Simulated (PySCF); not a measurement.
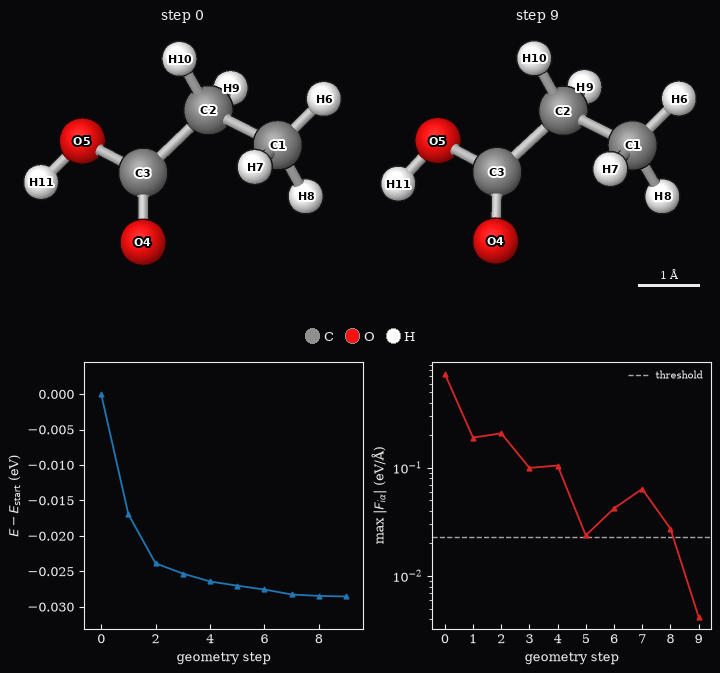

First and last geometry of a relaxation of C3H6O2, with the history of the run. Style: ball-and-stick. Shown at a tilt.

The start comes from GFN2-xTB.

The calculation used PySCF 2.14.0, density-fitted response routines, PBE0-D3(BJ)/def2-SVP geometry optimisation, gas phase. 

### What do the curves and the structures tell?

It converged. The atom that moves furthest after the best rigid fit is O4 (0.057 Å). Largest moves by element: O 0.057 Å, H 0.046 Å, C 0.021 Å. Near-neighbour distances that change, for instance: C1–H6 1.087 → 1.099 Å, C1–C2 1.522 → 1.515 Å. Among the angles between lasting bonds that change: C3–O5–H11 110.3° → 106.3°, H9–C2–H10 107.2° → 104.9°. The energy falls by 0.029 eV in 9 geometry steps. Largest force component: 0.74 eV/Å at the start, 0.0042 eV/Å at the end. The run took about 80 core-seconds on a shared host.
